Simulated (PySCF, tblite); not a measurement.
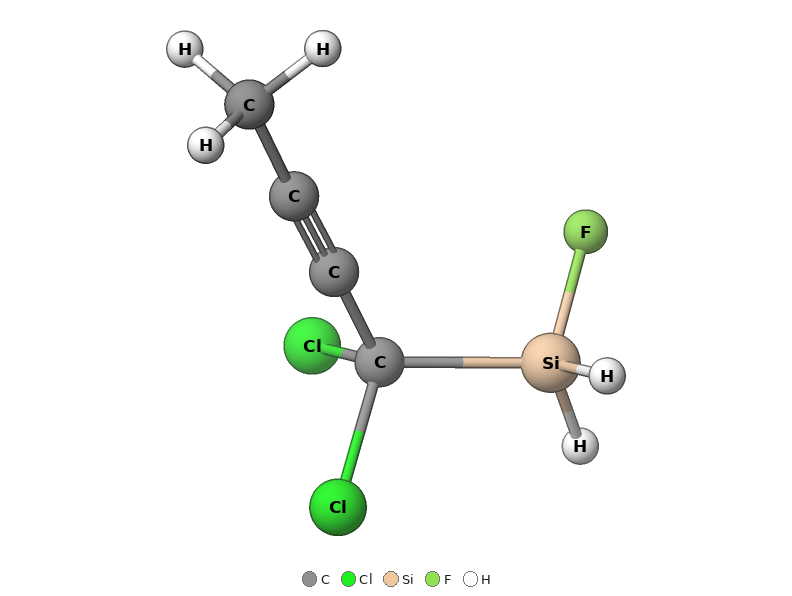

Rendered structure (ball-and-stick style). Multiple sticks mark multiple bonds (one Kekulé form).

Computed geometry: GFN2-xTB optimisation. A GFN2-xTB frequency run at this geometry shows a minimum.

Description:

It has 13 atoms: 4 carbon, 5 hydrogen, 2 chlorine, 1 fluorine and 1 silicon (C₄H₅Cl₂FSi). SMILES: `CC#CC(Cl)(Cl)[SiH2]F`. It has no ring. Among its groups: alkyne, C–Cl bond, Si–H bond. The point group is C1. Coordination: 2 C tetrahedral; 2 C linear; 1 Si tetrahedral.

More results for the same structure follow; atom numbers are the same in all pictures, views and colours differ.

## Geometry

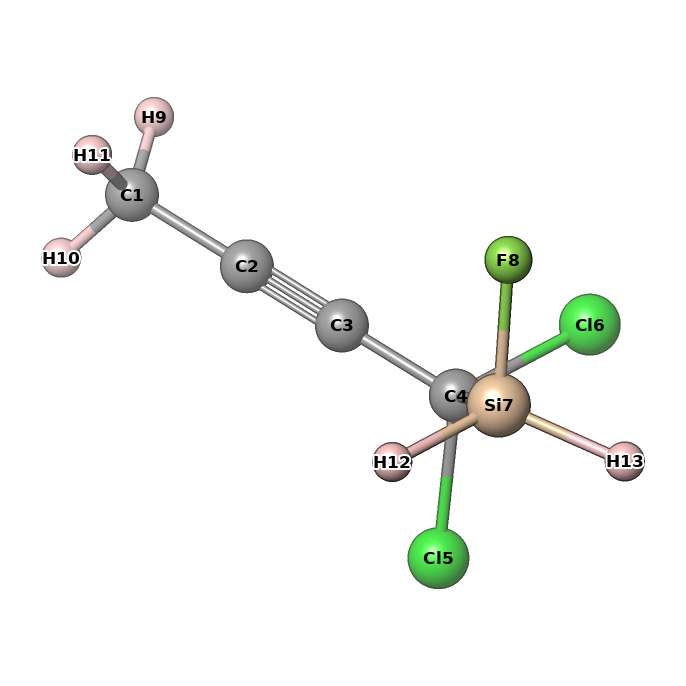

C4 lies behind Si7. The molecule seen a little off the Si7–C4 bond, Si7 in front. Distant atoms are faded towards the background colour. A GFN2-xTB frequency run at this geometry shows a minimum.

> What is the torsion angle F8–Si7–C4–Cl5? The sign is positive where the front bond must turn clockwise to cover the back bond.

−178°, antiperiplanar (anti). The bonds about Si7–C4 are staggered.

## NMR shielding

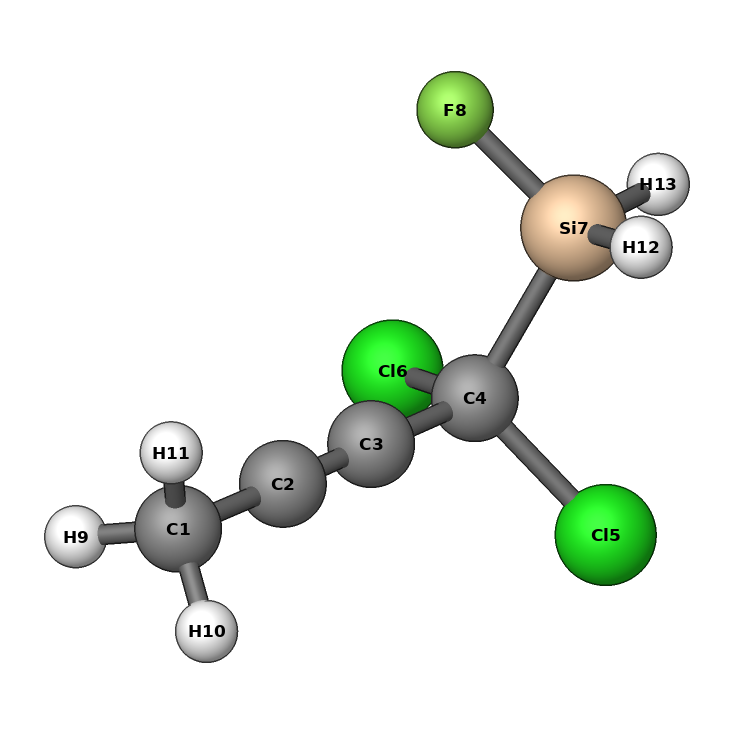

A GFN2-xTB frequency run at this geometry shows a minimum. Level of theory: GIAO PBE0/pcSseg-1 NMR shielding, non-relativistic, gas phase (PySCF 2.14.0). Principal shieldings σ11 ≤ σ22 ≤ σ33, span Ω = σ33 − σ11, skew κ = 3(σiso − σ22)/Ω.

> Which C atom has the most anisotropic shielding?

C3, with a span of 277 ppm.

Give the shielding tensors of the C atoms.

| atom | σ11 | σ22 | σ33 | σiso | Ω | κ |
| --- | --- | --- | --- | --- | --- | --- |
| C1 | 173.8 | 174.3 | 195.9 | 181.3 | 22.1 | 0.95 |
| C2 | 16.1 | 22.5 | 207.9 | 82.2 | 191.7 | 0.93 |
| C3 | 9.1 | 19.2 | 286.4 | 104.9 | 277.4 | 0.93 |
| C4 | 78.4 | 121.0 | 136.2 | 111.9 | 57.7 | −0.47 |

Shieldings and span in ppm.

## Charges

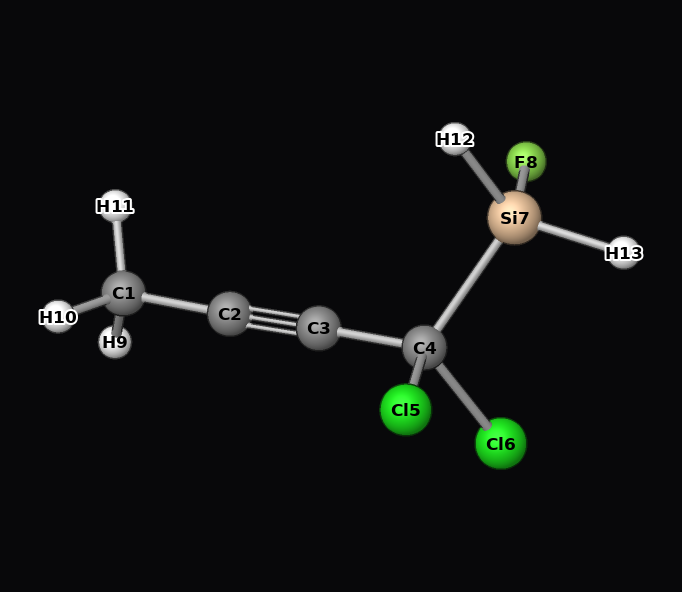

The questions are on ESP-fitted charges. A GFN2-xTB frequency run at this geometry shows a minimum. Method: PBE0/pcSseg-1, gas phase (PySCF 2.14.0).

> Which atom carries the highest charge (most positive or least negative)?

Si7 (0.62 e).

> And the lowest?

C4 (−0.61 e).

Give the ESP-fitted charges atom by atom.

```csv
atom,value (e)
C1,−0.53
C2,0.11
C3,0.08
C4,−0.61
Cl5,0.04
Cl6,0.06
Si7,0.62
F8,−0.25
H9,0.19
H10,0.19
H11,0.19
H12,−0.05
H13,−0.04
```

## Electronic properties

A GFN2-xTB frequency run at this geometry shows a minimum. Properties computed with PBE0/pcSseg-1, gas phase (PySCF 2.14.0).

Computed properties:

- dipole moment: 2.42 D
- HOMO energy (Kohn–Sham orbital): −7.87 eV
- LUMO energy (Kohn–Sham orbital): −0.85 eV
- HOMO–LUMO gap: 7.02 eV

The geometry is semi-empirical. Around Si such bond lengths and angles can be off by a tenth of an ångström or more and by several degrees, and values that hang on the shape move with them.

Wall-clock with 13 atoms in the input: PBE0/pcSseg-1 NMR shielding in PySCF, 26 s, on one thread of Arm Neoverse V2. The hosts were shared, so the times are rough.
